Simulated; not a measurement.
**BeBr (element-swapped structure): how the settings move a relaxation**

How sensitive is a relaxation of BeBr (element-swapped structure) to its settings? A reference run comes first, then four runs with altered input.

Method: reference: DFT PBE, plane waves, PAW, scalar-relativistic, no spin polarisation.

## (1) Starting point

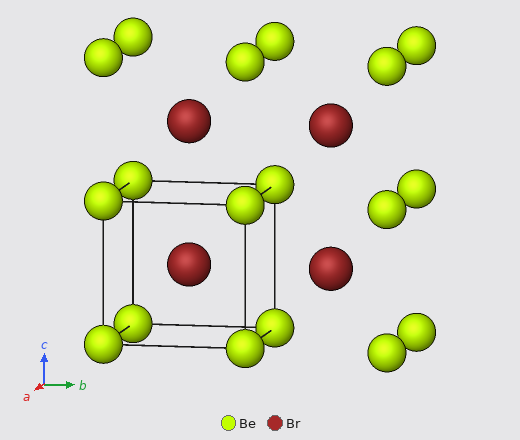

The starting structure, seen slightly off an axis (beryllium green, bromine red). 1×2×2 cells are drawn. Atoms on the faces are drawn again on the opposite ones.

Coordinates:

```xyz
2
Lattice="3.4884 0.0000 0.0000 0.0000 3.4884 0.0000 0.0000 0.0000 3.4884" Properties=species:S:1:pos:R:3 pbc="T T T"
Be    0.0000    0.0000    0.0000
Br    1.7442    1.7442    1.7442
```

## (2) The reference run

The input, input.yaml:

```yaml
crystal:
  lattice:
    - [3.488424, 0.0, 0.0]
    - [0.0, 3.488424, 0.0]
    - [0.0, 0.0, 3.488424]
  atoms:
    - { symbol: Be, position: [0.0, 0.0, 0.0] }
    - { symbol: Br, position: [0.5, 0.5, 0.5] }
  symmetry: { tolerance: 0.0003 }
kpoints:
  mp_grid: { grid: [5, 5, 5], shift: [0, 0, 0] }
magnetization:
  spin_polarized: false
scf:
  occupations: { method: fermi_dirac }
hamiltonian:
  pseudopotentials: { kind: paw }
  xc: pbe
basis:
  ecutwfc: 420
output:
  forces: true
  stress: true
  eigenvalues: true
  write_density: true
  write_potential: true
  elf: true
  volumetric_format: npy
relax:
  max_steps: 40
  cell: {}
```

The run is started by

```sh
dft run input.yaml --threads 1 --pin off --max-ram 2560MiB --backend cpu --events-out ev --progress --plain --runs-dir out
```

Log, cut to the lines that bear on the results:

```text
Warning: RAYON_NUM_THREADS=1 ignored (pool sized by the plan → 1); use --threads N
[...]
Pseudopotentials: kind: paw
Pseudopotential: Be, paw, valence charge 2, recommended cutoff 420 eV (normal), Be.paw
Pseudopotential: Br, paw, valence charge 7, recommended cutoff 420 eV (normal), Br.paw
Functional definition: PBE
[...]
Crystal: 2 atoms, lattice volume = 42.451 Å³
Basis set: ecut = 420 eV, 799 PW (Γ), exchange–correlation on 48×48×48 points (8 copies of the dense FFT grid, shifted against one another)
Bands: 9, of which v1, the nominal top of the filled ones, is band 5 counted from 1 (4 counted from 0)
Symmetry: 48 space group operations
Space group: Pm-3m (ITA 221), of the structure as read, at distance tolerance 1.0e-3 Å
k-points: 10 of 125
[...]
SCF iter   1: F=—  HF=-2874.277926 eV  |F-HF|=—  |Δ(HF+E_count)|=         —  Δρ=3.90e-3  dr2=1.65e-2  ethr=1.77e-3  ⟨swp⟩=7.1  Hψ=699  notcnv=0
[...]
relax step   1: F+E_penalty+E_count = -2874.27212791 eV  Δ(F+E_penalty+E_count) = +0.000e0 eV  max|allowed force component| = 1.678e-29 eV/Å  Δτ_max = 0.0000 Å  P = -4.340 GPa  Ω = 42.451 Å³  (6 SCF iters, dr2 threshold 1.00e-7 eV, accepted)
[...]
relax step   6: F+E_penalty+E_count = -2874.43212222 eV  Δ(F+E_penalty+E_count) = -8.410e-6 eV  max|allowed force component| = 6.615e-31 eV/Å  Δτ_max = 0.0000 Å  P = +0.004 GPa  Ω = 33.732 Å³  energy of the carried Pulay correction = +8.691e-4 eV  (3 SCF iters, dr2 threshold 1.86e-8 eV, accepted)
[...]
relax step   7: F+E_penalty+E_count = -2874.43137283 eV  Δ(F+E_penalty+E_count) = +7.494e-4 eV  max|allowed force component| = 5.773e-31 eV/Å  Δτ_max = 0.0000 Å  P = -0.004 GPa  Ω = 33.732 Å³  stress off target by 4.41e-3 GPa  SCF on the basis re-selected at this cell (its energy is not [...]
SCF converged after 5 iterations
Free energy (F): -2874.431373 eV
[...]
E sigma→0 (E₀):  -2874.423047 eV
Entropy (-TS):   -0.016651 eV (-8.326 meV/atom)
Fermi energy:    8.069256 eV
[...]
--- Forces (eV/Å), atoms counted from 1 ---
  atom   1  Be     0.00000000    -0.00000000     0.00000000
  atom   2  Br     0.00000000    -0.00000000     0.00000000
[...]
--- Stress (GPa, compression-positive) ---
       -0.004410       0.000000       0.000000
        0.000000      -0.004410      -0.000000
        0.000000      -0.000000      -0.004410
  P = ⅓ Tr σ = -0.0044 GPa (-0.044 kbar)
--- Band table (eV; the first three rows and the last of 10) ---
  k-point 0: bands = ["-10.0184", "4.3237", "4.3237", "4.3237", "5.9510", "12.4660", "12.4660", "14.7489", "14.7489"]
[...]
--- Relaxed structure (6 steps of the walk, 5 accepted, 1 SCFs on fresh bases) ---
  F+E_penalty+E_count = -2874.43137283 eV   max|allowed force component| = 5.773e-31 eV/Å   (the final SCF, on the basis selected at the relaxed cell)
  cell:  # Å, volume = 33.7320 Å³
    - [3.231077008351925, 1.885806403879168e-34, 2.4956842196017932e-33]
    - [-8.385819966186088e-34, 3.231077008351925, 1.2839532962581572e-34]
    - [2.7524748788534248e-33, 1.2839532962581572e-34, 3.231077008351925]
  atoms:
    - { symbol: Be, position: [1.6562751067967139e-34, 6.441069859775992e-35, -3.680611348443186e-35] }
    - { symbol: Br, position: [0.5, 0.5, 0.5] }
```

Run time: 4.4 s. Hardware: 1 thread of Intel Xeon Platinum 8259CL at 2.50GHz (Skylake/Cascade Lake), shared host; peak memory 0.35 GiB.

## (3) Changing settings: occupations.width 0.005, mixing.algorithm anderson, mixing.beta 0.05

Edit input.yaml of step 2 so:

```diff
@@ -14,3 +14,4 @@
 scf:
-  occupations: { method: fermi_dirac }
+  occupations: { method: fermi_dirac, width: 0.005 }
+  mixing: { algorithm: anderson, beta: 0.05 }
 hamiltonian:
@@ -24,6 +25,2 @@
   eigenvalues: true
-  write_density: true
-  write_potential: true
-  elf: true
-  volumetric_format: npy
 relax:
```

The run is started by

```sh
dft run input.yaml --threads 1 --pin off --max-ram 2560MiB --backend cpu --events-out ev --progress --plain --runs-dir out
```

Log, cut to the lines that bear on the results:

```text
Warning: RAYON_NUM_THREADS=1 ignored (pool sized by the plan → 1); use --threads N
[...]
Pseudopotentials: kind: paw
Pseudopotential: Be, paw, valence charge 2, recommended cutoff 420 eV (normal), Be.paw
Pseudopotential: Br, paw, valence charge 7, recommended cutoff 420 eV (normal), Br.paw
Functional definition: PBE
[...]
Crystal: 2 atoms, lattice volume = 42.451 Å³
Basis set: ecut = 420 eV, 799 PW (Γ), exchange–correlation on 48×48×48 points (8 copies of the dense FFT grid, shifted against one another)
Bands: 9, of which v1, the nominal top of the filled ones, is band 5 counted from 1 (4 counted from 0)
Symmetry: 48 space group operations
Space group: Pm-3m (ITA 221), of the structure as read, at distance tolerance 1.0e-3 Å
k-points: 10 of 125
[...]
SCF iter   1: F=—  HF=-2874.261175 eV  |F-HF|=—  |Δ(HF+E_count)|=         —  Δρ=3.26e-3  dr2=1.14e-2  ethr=1.77e-3  ⟨swp⟩=7.8  Hψ=744  notcnv=0
[...]
  atom   2  Br     0.00000000     0.00000000     0.00000000
[...]
--- Stress (GPa, compression-positive) ---
       -0.013132      -0.000000       0.000000
       -0.000000      -0.013132       0.000000
        0.000000       0.000000      -0.013132
  P = ⅓ Tr σ = -0.0131 GPa (-0.131 kbar)
--- Band table (eV; the first three rows and the last of 10) ---
  k-point 0: bands = ["-10.0177", "4.3249", "4.3249", "4.3249", "5.9530", "12.4673", "12.4673", "14.7512", "14.7512"]
[...]
--- Relaxed structure (6 steps of the walk, 5 accepted, 1 SCFs on fresh bases) ---
  F+E_penalty+E_count = -2874.41670271 eV   max|allowed force component| = 5.423e-31 eV/Å   (the final SCF, on the basis selected at the relaxed cell)
  cell:  # Å, volume = 33.7276 Å³
    - [3.230938451902618, -1.3240768367662244e-34, 1.564818079814629e-34]
    - [3.811736348266404e-34, 3.230938451902618, 1.2839532962581572e-34]
    - [-3.5709951052179995e-34, 1.2839532962581572e-34, 3.2309384519026176]
  atoms:
    - { symbol: Be, position: [3.496580781020958e-34, -3.680611348443499e-35, -1.84030567422175e-35] }
    - { symbol: Br, position: [0.5, 0.5, 0.5] }
```

Wall time 4.1 s (1 thread of Intel Xeon Platinum 8259CL at 2.50GHz (Skylake/Cascade Lake), shared host); peak memory 0.34 GiB.

Changing the smearing and mixing moves the energy by +3.4 meV/atom (σ→0 values).

## (4) Changing settings: preconditioner kerker_dos, xc rpbe

Edit input.yaml of step 2 so:

```diff
@@ -15,5 +15,6 @@
   occupations: { method: fermi_dirac }
+  mixing: { preconditioner: kerker_dos }
 hamiltonian:
   pseudopotentials: { kind: paw }
-  xc: pbe
+  xc: rpbe
 basis:
@@ -24,6 +25,2 @@
   eigenvalues: true
-  write_density: true
-  write_potential: true
-  elf: true
-  volumetric_format: npy
 relax:
```

The run is started by

```sh
dft run input.yaml --threads 1 --pin off --max-ram 2560MiB --backend cpu --events-out ev --progress --plain --runs-dir out
```

Log, cut to the lines that bear on the results:

```text
Warning: RAYON_NUM_THREADS=1 ignored (pool sized by the plan → 1); use --threads N
[...]
Pseudopotentials: kind: paw
Pseudopotential: Be, paw, valence charge 2, recommended cutoff 420 eV (normal), Be.paw
Pseudopotential: Br, paw, valence charge 7, recommended cutoff 420 eV (normal), Br.paw
Functional definition: RPBE
[...]
Crystal: 2 atoms, lattice volume = 42.451 Å³
Basis set: ecut = 420 eV, 799 PW (Γ), exchange–correlation on 48×48×48 points (8 copies of the dense FFT grid, shifted against one another)
Bands: 9, of which v1, the nominal top of the filled ones, is band 5 counted from 1 (4 counted from 0)
Symmetry: 48 space group operations
Space group: Pm-3m (ITA 221), of the structure as read, at distance tolerance 1.0e-3 Å
k-points: 10 of 125
[...]
SCF iter   1: F=—  HF=-2881.413492 eV  |F-HF|=—  |Δ(HF+E_count)|=         —  Δρ=3.79e-3  dr2=1.39e-2  ethr=1.77e-3  ⟨swp⟩=7.1  Hψ=704  notcnv=0
[...]
--- Stress (GPa, compression-positive) ---
       -0.020270      -0.000000      -0.000000
       -0.000000      -0.020270      -0.000000
       -0.000000      -0.000000      -0.020270
  P = ⅓ Tr σ = -0.0203 GPa (-0.203 kbar)
--- Band table (eV; the first three rows and the last of 10) ---
  k-point 0: bands = ["-10.1015", "4.0804", "4.0804", "4.0804", "5.5899", "12.2647", "12.2647", "14.3675", "14.3675"]
[...]
--- Relaxed structure (6 steps of the walk, 6 accepted, 1 SCFs on fresh bases) ---
  F+E_penalty+E_count = -2881.49626823 eV   max|allowed force component| = 5.752e-31 eV/Å   (the final SCF, on the basis selected at the relaxed cell)
  cell:  # Å, volume = 34.7711 Å³
    - [3.263918992503586, 4.365441207277734e-33, 2.2469182684517754e-33]
    - [5.39260384428426e-33, 3.263918992503586, 7.703719777548943e-34]
    - [3.274080905458301e-33, 1.0271626370065257e-33, 3.263918992503586]
  atoms:
    - { symbol: Be, position: [1.472244539390667e-34, -9.201528371288937e-36, -3.6806113484448597e-35] }
    - { symbol: Br, position: [0.49999999999999994, 0.49999999999999994, 0.49999999999999994] }
```

It took 4.5 s on 1 thread of Intel Xeon Platinum 8259CL at 2.50GHz (Skylake/Cascade Lake), shared host; peak memory 0.34 GiB.

Total energies don't compare across a change of functional; the final volume goes from 33.73 to 34.77 Å³.

## (5) Changing settings: mp_grid.grid [2, 2, 2], dr2_threshold 1.0e-05, f_tol 0.02, max_displacement 0.1

Edit input.yaml of step 2 so:

```diff
@@ -10,3 +10,3 @@
 kpoints:
-  mp_grid: { grid: [5, 5, 5], shift: [0, 0, 0] }
+  mp_grid: { grid: [2, 2, 2], shift: [0, 0, 0] }
 magnetization:
@@ -15,2 +15,3 @@
   occupations: { method: fermi_dirac }
+  convergence: { dr2_threshold: 1.0e-05 }
 hamiltonian:
@@ -24,6 +25,2 @@
   eigenvalues: true
-  write_density: true
-  write_potential: true
-  elf: true
-  volumetric_format: npy
 relax:
@@ -31 +28,3 @@
   cell: {}
+  f_tol: 0.02
+  max_displacement: 0.1
```

The run is started by

```sh
dft run input.yaml --threads 1 --pin off --max-ram 2560MiB --backend cpu --events-out ev --progress --plain --runs-dir out
```

Log, cut to the lines that bear on the results:

```text
Warning: scf.convergence.dr2_threshold = 1e-5 eV is looser than this run's default, which is 1e-7 eV or tighter. The error in the forces grows as the threshold's square root, so leave the key out unless less accurate forces are enough
Warning: relax.cell: scf.convergence.dr2_threshold = 1e-5 eV is looser than the 2e-10 eV advised for a relaxation that steers and ends on the stress (1e-10 eV for each atom of the cell: 2). What an SCF threshold leaves in a stress goes as its square root, and in the free energy as the [...]
Warning: RAYON_NUM_THREADS=1 ignored (pool sized by the plan → 1); use --threads N
[...]
Pseudopotentials: kind: paw
Pseudopotential: Be, paw, valence charge 2, recommended cutoff 420 eV (normal), Be.paw
Pseudopotential: Br, paw, valence charge 7, recommended cutoff 420 eV (normal), Br.paw
Functional definition: PBE
[...]
Crystal: 2 atoms, lattice volume = 42.451 Å³
Basis set: ecut = 420 eV, 799 PW (Γ), exchange–correlation on 48×48×48 points (8 copies of the dense FFT grid, shifted against one another)
Bands: 9, of which v1, the nominal top of the filled ones, is band 5 counted from 1 (4 counted from 0)
[...]
SCF converged after 2 iterations
Free energy (F): -2873.951820 eV
[...]
E sigma→0 (E₀):  -2873.951708 eV
Entropy (-TS):   -0.000223 eV (-0.112 meV/atom)
Fermi energy:    4.195504 eV
[...]
--- Forces (eV/Å), atoms counted from 1 ---
  atom   1  Be     0.00000000     0.00000000     0.00000000
  atom   2  Br    -0.00000000    -0.00000000    -0.00000000
[...]
--- Stress (GPa, compression-positive) ---
       -0.036284      -0.000000      -0.000000
       -0.000000      -0.036284       0.000000
       -0.000000       0.000000      -0.036284
  P = ⅓ Tr σ = -0.0363 GPa (-0.363 kbar)
--- Band table (eV) ---
  k-point 0: bands = ["-11.0026", "2.2076", "2.2076", "2.2076", "2.3906", "10.2512", "10.2512", "10.2769", "10.2769"]
[...]
--- Relaxed structure (3 steps of the walk, 3 accepted, 1 SCFs on fresh bases) ---
  F+E_penalty+E_count = -2873.95181956 eV   max|allowed force component| = 3.998e-24 eV/Å   (the final SCF, on the basis selected at the relaxed cell)
  cell:  # Å, volume = 43.9443 Å³
    - [3.5288576627494366, 1.1555579666323415e-33, 7.703719777548943e-34]
    - [8.9876730738071e-34, 3.5288576627494366, 0.0]
    - [7.703719777548943e-34, 0.0, 3.5288576627494366]
  atoms:
    - { symbol: Be, position: [-6.900247691575982e-35, 2.300403153404061e-35, -4.601606610636786e-36] }
    - { symbol: Br, position: [0.5, 0.5, 0.5] }
```

It took 2.1 s on 1 thread of Intel Xeon Platinum 8259CL at 2.50GHz (Skylake/Cascade Lake), shared host; peak memory 0.33 GiB.

Changing the k-point mesh, convergence setting and walk settings moves the energy by +239.8 meV/atom, and the final volume goes from 33.73 to 43.94 Å³.

## (6) Variant: mp_grid.grid [2, 2, 2]

Edit input.yaml of step 2 so:

```diff
@@ -10,3 +10,3 @@
 kpoints:
-  mp_grid: { grid: [5, 5, 5], shift: [0, 0, 0] }
+  mp_grid: { grid: [2, 2, 2], shift: [0, 0, 0] }
 magnetization:
@@ -24,6 +24,2 @@
   eigenvalues: true
-  write_density: true
-  write_potential: true
-  elf: true
-  volumetric_format: npy
 relax:
```

The run is started by

```sh
dft run input.yaml --threads 1 --pin off --max-ram 2560MiB --backend cpu --events-out ev --progress --plain --runs-dir out
```

Log, cut to the lines that bear on the results:

```text
Warning: RAYON_NUM_THREADS=1 ignored (pool sized by the plan → 1); use --threads N
[...]
Pseudopotentials: kind: paw
Pseudopotential: Be, paw, valence charge 2, recommended cutoff 420 eV (normal), Be.paw
Pseudopotential: Br, paw, valence charge 7, recommended cutoff 420 eV (normal), Br.paw
Functional definition: PBE
[...]
Crystal: 2 atoms, lattice volume = 42.451 Å³
Basis set: ecut = 420 eV, 799 PW (Γ), exchange–correlation on 48×48×48 points (8 copies of the dense FFT grid, shifted against one another)
Bands: 9, of which v1, the nominal top of the filled ones, is band 5 counted from 1 (4 counted from 0)
Symmetry: 48 space group operations
Space group: Pm-3m (ITA 221), of the structure as read, at distance tolerance 1.0e-3 Å
k-points: 4 of 8
[...]
SCF iter   1: F=—  HF=-2873.980956 eV  |F-HF|=—  |Δ(HF+E_count)|=         —  Δρ=1.24e-2  dr2=1.24e-1  ethr=1.77e-3  ⟨swp⟩=6.2  Hψ=271  notcnv=0
[...]
  atom   1  Be     0.00000000    -0.00000000     0.00000000
  atom   2  Br     0.00000000     0.00000000     0.00000000
[...]
--- Stress (GPa, compression-positive) ---
       -0.036776       0.000000       0.000000
        0.000000      -0.036776      -0.000000
        0.000000      -0.000000      -0.036776
  P = ⅓ Tr σ = -0.0368 GPa (-0.368 kbar)
--- Band table (eV) ---
  k-point 0: bands = ["-11.0024", "2.2076", "2.2076", "2.2076", "2.3910", "10.2516", "10.2516", "10.2773", "10.2773"]
[...]
--- Relaxed structure (3 steps of the walk, 3 accepted, 1 SCFs on fresh bases) ---
  F+E_penalty+E_count = -2873.95181938 eV   max|allowed force component| = 5.576e-27 eV/Å   (the final SCF, on the basis selected at the relaxed cell)
  cell:  # Å, volume = 43.9451 Å³
    - [3.5288795108834727, -7.703719777548943e-34, 1.0271626370065257e-33]
    - [-7.703719777548943e-34, 3.5288795108834727, 0.0]
    - [-5.135813185032629e-34, 0.0, 3.5288795108834727]
  atoms:
    - { symbol: Be, position: [-8.2813702688404e-35, 4.600764624317046e-35, 9.201537146369243e-36] }
    - { symbol: Br, position: [0.5, 0.5, 0.5] }
```

Wall time 2.5 s (1 thread of Intel Xeon Platinum 8259CL at 2.50GHz (Skylake/Cascade Lake), shared host); peak memory 0.33 GiB.

Changing the k-point mesh moves the energy by +239.8 meV/atom, and the final volume goes from 33.73 to 43.95 Å³. The energy is not variational in the mesh, so the sign tells nothing. The variant is not converged in its settings.

## (7) All runs together

```tsv
run	ending	energy change	pressure (GPa)	gap (eV)	force (eV/Å)	cycles	time
reference	converged	0	0.0	0.00	0.00	35	4.4 s
1: occupations.width 0.005, mixing.algorithm anderson, mixing.beta 0.05	converged	+3.4 meV/atom (σ→0)	0.0	0.00	0.00	52	4.1 s
2: preconditioner kerker_dos, xc rpbe	converged	not comparable	0.0	0.00	0.00	33	4.5 s
3: mp_grid.grid [2, 2, 2], dr2_threshold 1.0e-05, f_tol 0.02, max_displacement 0.1	converged	+239.8 meV/atom	0.0	0.00	0.00	13	2.1 s
4: mp_grid.grid [2, 2, 2]	converged	+239.8 meV/atom	0.0	0.00	0.00	19	2.5 s
```

Times don't compare one to one where runs were asked for different outputs or read a saved state (see the inputs); cycles may leave out searches for a lower state.

Of the variants the dearest is «preconditioner kerker_dos, xc rpbe» (4.5 s), the cheapest «mp_grid.grid [2, 2, 2], dr2_threshold 1.0e-05, f_tol 0.02, max_displacement 0.1» (2.1 s), on a shared host.

The reference has limits of its own: it is run without spin, though an odd electron count or open d shells could carry moments; its mesh is coarse for a cell with so small a gap or none.
